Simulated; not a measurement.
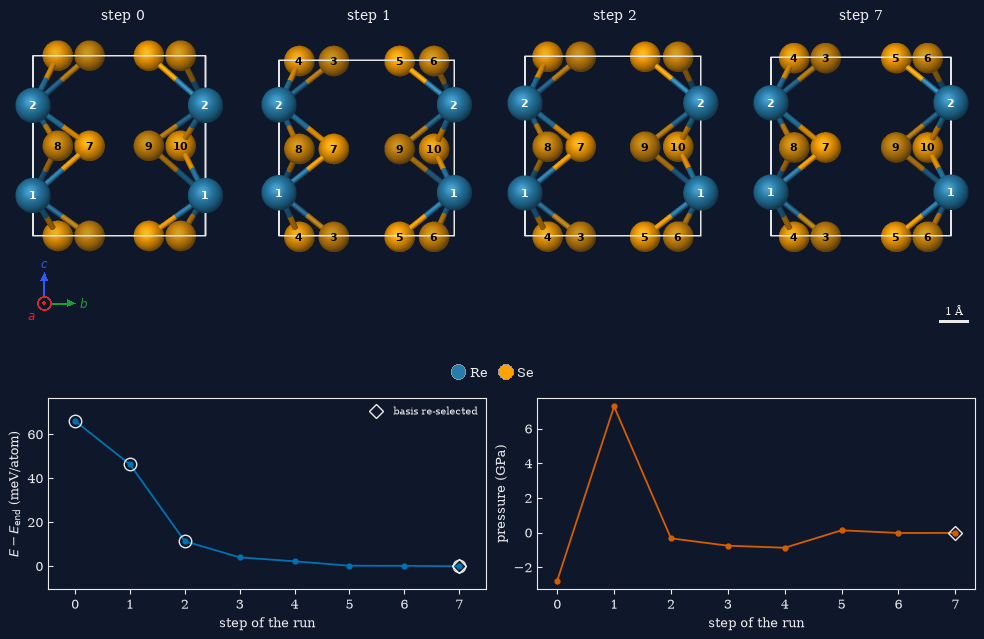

Frames of a relaxation of a crystal of ReSe4 (a generated structure, set up in P4cc), marked on the history of the run. A ball-and-stick model of the cell of the calculation, seen along the a axis.

The start is a swapped structure.

Method: DFT, PAW plane waves, r2SCAN.

Input file:
```yaml
crystal:
  lattice:
    - [5.98107531, 0.0, 0.0]
    - [0.0, 5.98107531, 0.0]
    - [0.0, 0.0, 6.2519406]
  atoms:
    - { symbol: Re, position: [0.0, 0.0, 0.2245], spin: 2.0 }
    - { symbol: Re, position: [0.0, 0.0, 0.7245], spin: 2.0 }
    - { symbol: Se, position: [0.144, 0.328, 0.0] }
    - { symbol: Se, position: [0.672, 0.144, 0.0] }
    - { symbol: Se, position: [0.856, 0.672, 0.0] }
    - { symbol: Se, position: [0.328, 0.856, 0.0] }
    - { symbol: Se, position: [0.856, 0.328, 0.5] }
    - { symbol: Se, position: [0.328, 0.144, 0.5] }
    - { symbol: Se, position: [0.144, 0.672, 0.5] }
    - { symbol: Se, position: [0.672, 0.856, 0.5] }
kpoints:
  mp_grid: { grid: [4, 4, 4], shift: [0, 0, 0] }
magnetization:
  spin_polarized: true
scf:
  occupations: { method: fermi_dirac }
  lower_state_search: "off"
hamiltonian:
  pseudopotentials: { kind: paw }
  xc: r2scan
basis:
  ecutwfc: 500
  fft_grid_basis: typed
relax:
  max_steps: 40
  cell: { p_target: 0.0 }
  f_tol: 0.03
output:
  forces: true
  stress: true
  eigenvalues: true
  bader: true
  populations: true
  elf: true
  write_potential: true
  volumetric_format: npy
  dos:
    e_range: [-12, 8]
    de: 0.05
    projected: { site_lists: { Re: [Re], Se: [Se] } }
checkpoint:
  read: saved_state
```

Launched with:
```bash
dft run input.yaml --threads 2 --pin off --max-ram 4096MiB --backend cpu --events-out ev --progress --plain --runs-dir out
```

What happens along the run?

Answer. The largest moves relative to the cell, 0.18 Å, are those of 8 atoms (Se3, Se4, Se5, Se6 and others). Se3 goes along [−2 −3 −1]. Largest moves by element: Se 0.18 Å, Re 0.13 Å. The volume changes by +8.0 %, with a = b 5.981 → 6.240 Å (+4.3 %), c 6.252 → 6.201 Å (−0.8 %). Among the contacts that change: Se3–Se4 3.344 → 3.704 Å, Se3–Se5 2.683 → 2.927 Å, Re1–Se10 2.749 → 2.578 Å, Re1–Se3 2.561 → 2.578 Å. Bond angles that change, for instance: Re2–Se4–Se6 110.2° → 116.3°, Re1–Se4–Se6 111.8° → 116.3°. The space group (tolerance 0.01 Å) goes from P4cc (No. 103) to P4/mcc (No. 124). The energy falls by 66.1 meV per atom in 6 accepted moves (7 points after the start). Largest force component: 1.1 eV/Å at the start, 0.0059 eV/Å at the end. The pressure goes from −2.77 to −0.01 GPa. At 1 point the geometry stayed and the basis and grid were re-selected for the new cell (energy shift of 0.2 meV per atom at most each time). The program noted that the starting moments weren't kept. Energy changes below include the shifts from bases selected anew. From step 0 to 1: Se atoms move most (0.20 Å), volume +1.0 %, energy −19.8 meV per atom. From step 1 to 2: Se atoms move most (0.08 Å), volume +2.7 %, energy −35.0 meV per atom. From step 2 to 7: Se atoms move most (0.08 Å), volume +4.1 %, energy −11.4 meV per atom.

| step | E − E(0), meV/atom | largest force component, eV/Å | pressure, GPa | volume, Å³/atom | note |
| --- | --- | --- | --- | --- | --- |
| 0 | 0.00 | 1.0566 | -2.77 | 22.365 |  |
| 1 | -19.76 | 0.8095 | 7.28 | 22.578 |  |
| 2 | -54.74 | 0.6727 | -0.32 | 23.186 |  |
| 3 | -62.06 | 0.2953 | -0.75 | 23.941 |  |
| 4 | -63.87 | 0.1614 | -0.87 | 24.146 |  |
| 5 | -65.86 | 0.1094 | 0.14 | 24.140 |  |
| 6 | -65.93 | 0.0058 | -0.01 | 24.143 |  |
| 7 | -66.10 | 0.0059 | -0.01 | 24.143 | same geometry, new basis |

Timing: the run behind this (10 atoms in its input) took 18 min of wall time on 2 threads of Arm Neoverse V2, with a peak memory of 1.5 GiB. The host was shared, so the time is rough. The program was a development build.
